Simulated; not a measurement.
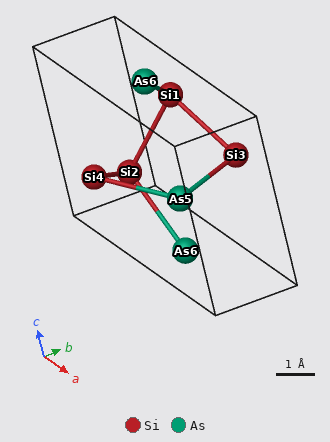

*The structure as given in the input (ball-and-stick view of the reduced cell, seen slightly off an axis; atoms are numbered from 1 in the order of the input).*

Near neighbours in the crystal (not all of them lie inside the picture): Si has 2 As at 2.59 Å and 3 Si at 2.44 to 2.52 Å; As has 4 Si at 2.59 Å.

**Si2As: single-point calculation**

- system: Si2As (6 atoms in the cell)
- method: DFT, PBE, plane waves, PAW, no spin polarisation

The structure was made by swapping elements on the sites of another compound; it need not be a known phase. Figures and captions count atoms from 1; the log counts them from 0 in places.

**Input file**
```yaml
crystal:
  lattice:
    - [0.0, 4.3644563781, 3.4180536424]
    - [3.4186028183, 0.0, 3.4180536424]
    - [3.4186028183, 4.3644563781, 0.0]
  atoms:
    - { symbol: Si, position: [0.1056964848, 0.3943035152, 0.1056964848] }
    - { symbol: Si, position: [0.3943035152, 0.1056964848, 0.3943035152] }
    - { symbol: Si, position: [0.1443035152, 0.8556964848, 0.1443035152] }
    - { symbol: Si, position: [0.8556964848, 0.1443035152, 0.8556964848] }
    - { symbol: As, position: [0.75, 0.75, 0.75] }
    - { symbol: As, position: [0.5, 0.5, 0.5] }
basis:
  ecutwfc: 420
kpoints:
  mp_grid: { grid: [10, 10, 10] }
hamiltonian:
  xc: pbe
scf:
  occupations: { method: gaussian, width: 0.1 }
  mixing: { preconditioner: kerker }
output:
  forces: true
  eigenvalues: true
  stress: true
```

Machine: 1 thread of Arm Neoverse V1, 24 GiB of memory available, shared host.

Command:
```bash
dft run input.yaml --threads 1 --pin off --max-ram 2560MiB --backend cpu --events-out ev --progress --plain --runs-dir out
```

**The program's output**
```
Engine: dft, aarch64-unknown-linux-gnu
Pseudopotentials: kind: paw
Pseudopotential: Si, paw, valence charge 4, recommended cutoff 420 eV (normal), Si.paw
Pseudopotential: As, paw, valence charge 15, recommended cutoff 420 eV (normal), As.paw
Functional definition: PBE
  parameter kappa = 0.804
  parameter beta = 0.06672455060314922
  exchange = pbe_x(kappa = kappa, mu = beta*pi^2/3)
  correlation = pbe_c(beta = beta)
Crystal: 6 atoms, lattice volume = 101.997 Å³
Basis set: ecut = 420 eV, 1995 PW (Γ), exchange–correlation on 80×72×80 points (8 copies of the dense FFT grid, shifted against one another)
Bands: 29, of which v1, the nominal top of the filled ones, is band 23 counted from 1 (22 counted from 0)
Symmetry: 8 space group operations
Space group: Fddd (ITA 70), of the structure as read, at distance tolerance 4.7e-5 Å
k-points: 171 of 1000
Non-local potential: Si, projectors of the file, l = 0: 2, l = 1: 2, l = 2: 2
Non-local potential: As, projectors of the file, l = 0: 2, l = 1: 2, l = 2: 3, l = 3: 1
PAW form: soft (Blöchl's): semilocal exchange-correlation on the pseudo side does not see the compensation charge
PAW one-centre angular grid: Si, 110 points (default); XC on 64 Gauss nodes
PAW one-centre angular grid: As, 590 points (default); XC on 64 Gauss nodes
Initial density: superposition of atomic densities (neutral atoms: chi_scale 0, normalization atom), corrected by the library's trained network
Initial wavefunctions: pseudopotential atomic-orbital guess
Functional: x = pbe(κ = 0.804, μ = 0.2195149727645171), c = pbe(β = 0.06672455060314922)
SCF iter   1: F=—  HF=-12253.999645 eV  |F-HF|=—  |Δ(HF+E_count)|=         —  Δρ=2.17e-3  dr2=7.09e-3  ethr=1.77e-3  ⟨swp⟩=5.9  Hψ=22593  notcnv=0  defer=1
SCF iter   2: F=—  HF=-12253.999248 eV  |F-HF|=—  |Δ(HF+E_count)|=   3.97e-4  Δρ=1.15e-3  dr2=1.42e-3  ethr=1.54e-5  ⟨swp⟩=2.7  Hψ=10280  notcnv=0  defer=2
SCF iter   3: F=—  HF=-12253.999338 eV  |F-HF|=—  |Δ(HF+E_count)|=   8.91e-5  Δρ=3.97e-4  dr2=1.90e-4  ethr=3.10e-6  ⟨swp⟩=2.3  Hψ=8297  notcnv=0  defer=2
SCF iter   4: F=—  HF=-12253.999283 eV  |F-HF|=—  |Δ(HF+E_count)|=   5.45e-5  Δρ=1.32e-4  dr2=9.31e-6  ethr=4.14e-7  ⟨swp⟩=2.0  Hψ=8696  notcnv=0  defer=2
SCF iter   5: F=—  HF=-12253.999280 eV  |F-HF|=—  |Δ(HF+E_count)|=   3.45e-6  Δρ=1.96e-5  dr2=5.67e-7  ethr=2.02e-8  ⟨swp⟩=2.0  Hψ=8704  notcnv=0  defer=2
SCF iter   6: F=—  HF=-12253.999279 eV  |F-HF|=—  |Δ(HF+E_count)|=   9.94e-7  Δρ=8.08e-6  dr2=8.58e-8  ethr=2.17e-10  ⟨swp⟩=7.9  Hψ=24146  notcnv=0
SCF iter   7: F=-12253.999279 eV  HF=-12253.999279 eV  |F-HF|=9.87e-9  |Δ(HF+E_count)|=   7.43e-8  Δρ=2.02e-6  dr2=3.97e-9  ethr=1.87e-10  ⟨swp⟩=4.0  Hψ=17149  notcnv=0
SCF 1 converged in 7 iterations: F = -12253.999279 eV  dr2 = 3.97e-9
  greatest PAW one-centre occupation: 0.999 electrons in one spin orbital (limit 2), on the As atom at site 5 (counted from 0), in its partial waves of l = 2
```

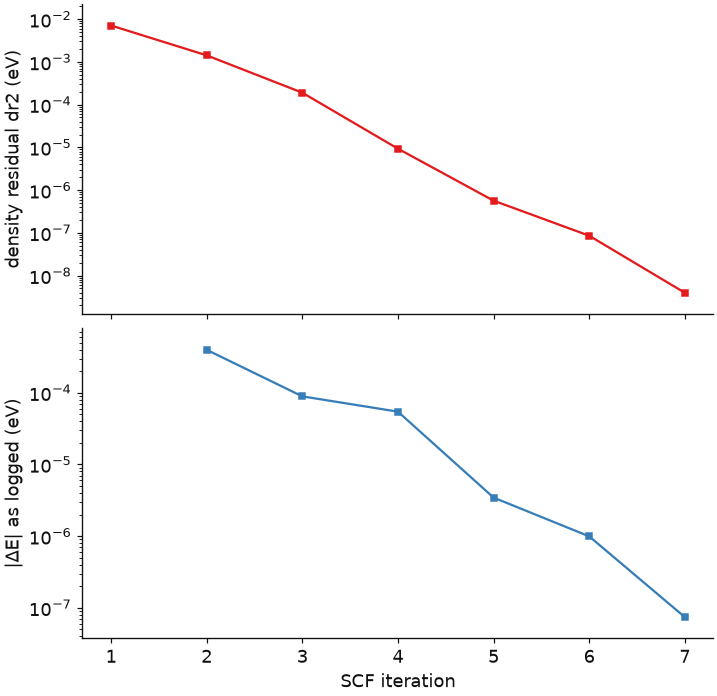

*Convergence of the self-consistent field: density residual dr2 and size of the energy change against the SCF iteration.*

The residual falls at every step.

```
SCF converged after 7 iterations
Free energy (F): -12253.999279 eV
Harris-Foulkes:  -12253.999279 eV  (|F-HF|=9.87e-9)
Internal energy: -12253.991265 eV  (E = F + TS)
E sigma→0 (E₀):  -12253.995272 eV
Entropy (-TS):   -0.008014 eV (-1.336 meV/atom)
Fermi energy:    10.432237 eV
--- Per-component energies (eV) ---
  E_band       = -388.310312
  E_kinetic    = 367.467302
  E_local      = -3971.920296  (includes V_loc(G=0)·N_el)
  E_nonlocal   = -1239.087652
  E_hartree    = 2173.663116
  E_xc         = -381.010359
  E_vxc        = -348.019422  (∫ρ·V_xc dr)
  E_paw        = -5719.585779  (= ΣΔE_a)
  E_vpaw       = 455.919401  (= ΣTr[D̂ρ^β])
  E_aug_tail   = 0.000041  (compensation charges beyond the density's cutoff)
  E_ewald      = -3483.517637
  E_smearing   = -0.008014  (= −TS)
  E_closure    = 0.000000  (closes the sum)
  Σ components = -12253.999279   (vs F -12253.999279, Δ=0.00e0)
--- Forces (eV/Å), atoms counted from 1 ---
  atom   1  Si     0.00000000    -0.00087583    -0.00000000
  atom   2  Si     0.00000000     0.00087583     0.00000000
  atom   3  Si    -0.00000000     0.00087583     0.00000000
  atom   4  Si     0.00000000    -0.00087583    -0.00000000
  atom   5  As     0.00000000     0.00000000    -0.00000000
  atom   6  As    -0.00000000     0.00000000     0.00000000
  max |Σ_I F_I| component: 8.67e-19 eV/Å
--- Stress (GPa, compression-positive) ---
       -0.004402      -0.000000      -0.000000
       -0.000000      -0.007741       0.000000
       -0.000000       0.000000       0.016489
  P = ⅓ Tr σ = 0.0014 GPa (0.014 kbar)
--- Band table (eV; the first three rows and the last of 171) ---
  k-point 0: bands = ["-25.4348", "-25.4323", "-25.4323", "-25.4300", "-25.4299", "-25.4279", "-25.4245", "-25.4237", "-25.4236", "-25.4236", "-3.8718", "0.3942", "2.1141", "3.2076", "4.8769", "5.0770", "5.4123", "5.4127", "5.4848", "5.4850", "6.1338", "7.7112", "7.7144", "8.3039", "12.6859", "13.7761", "14.4515", "15.3204", "15.3229"]
  k-point 1: bands = ["-25.4348", "-25.4325", "-25.4324", "-25.4298", "-25.4297", "-25.4278", "-25.4246", "-25.4240", "-25.4236", "-25.4233", "-3.7963", "0.3105", "1.9073", "3.0347", "4.3209", "5.1317", "5.1823", "5.3756", "5.8463", "6.2925", "6.7721", "7.0553", "7.5054", "9.2237", "13.0206", "13.0346", "14.2784", "14.8257", "15.3616"]
  k-point 2: bands = ["-25.4348", "-25.4329", "-25.4327", "-25.4293", "-25.4292", "-25.4275", "-25.4250", "-25.4243", "-25.4238", "-25.4229", "-3.5716", "0.0509", "1.3289", "2.7957", "3.8792", "5.0581", "5.2998", "5.4595", "6.3536", "6.5479", "7.0195", "7.4032", "8.1958", "10.5236", "11.7469", "13.7653", "13.9365", "13.9437", "14.3398"]
  k-point 170: bands = ["-25.4347", "-25.4347", "-25.4293", "-25.4293", "-25.4268", "-25.4268", "-25.4254", "-25.4254", "-25.4249", "-25.4249", "-1.2941", "-1.2941", "0.6405", "0.6405", "1.9963", "1.9963", "6.9397", "6.9397", "7.3289", "7.3289", "10.3499", "10.3499", "11.9738", "11.9738", "12.9078", "12.9078", "13.8820", "13.8820", "14.0398"]
```

**Results in brief**

```json
{"quantity": "outcome", "value": "converged"}
{"quantity": "space group (tolerance 0.01 Å)", "value": "I4₁/amd (141)"}
{"quantity": "electrons treated", "value": "46"}
{"quantity": "free energy", "value": "−12253.9993 eV"}
{"quantity": "Fermi energy", "value": "10.432 eV"}
{"quantity": "gap on the k-point mesh", "value": "none (metallic)"}
{"quantity": "pressure", "value": "0.00 GPa"}
{"quantity": "largest force (length of the vector)", "value": "0.001 eV/Å"}
{"quantity": "wall time", "value": "38 s"}
{"quantity": "peak memory", "value": "0.61 GiB"}
```

Settings chosen away from the usual ones: scf.mixing.preconditioner set to kerker.
